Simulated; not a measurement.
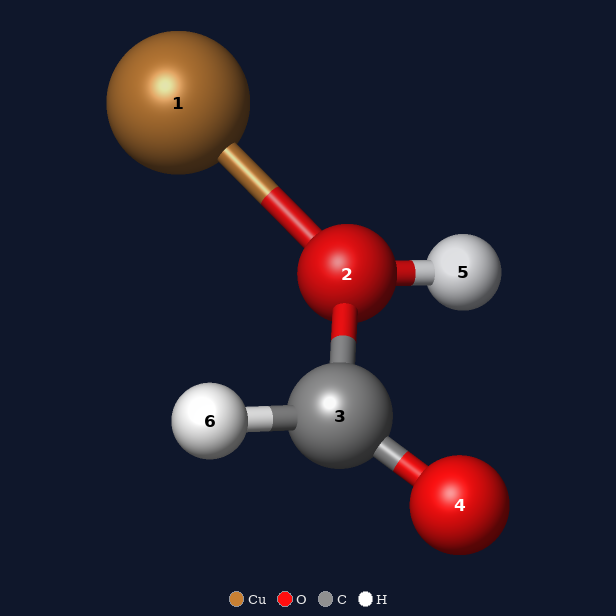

Atoms carry their numbers in the input. The species has charge +1 and is a spin singlet. Computed geometry: PBE-D4/def2-SVP optimisation. No frequency run is at hand to confirm it as a minimum.

**How are the neighbours of atom 2 arranged?**

O2 has 3 neighbours (Cu1 at 1.93, C3 at 1.43, H5 at 0.99 Å); the arrangement is trigonal planar.

**How are the neighbours of atom 3 arranged?**

C3 has 3 neighbours (O2 at 1.43, O4 at 1.18, H6 at 1.12 Å); the arrangement is trigonal planar.

**What is the dihedral angle Cu1–O2–C3–O4?**

178° in size, that is anti.

Run time: the run behind this (6 atoms in its input) needed 7.5 s on 4 threads (processor not recorded). The program was a development build.
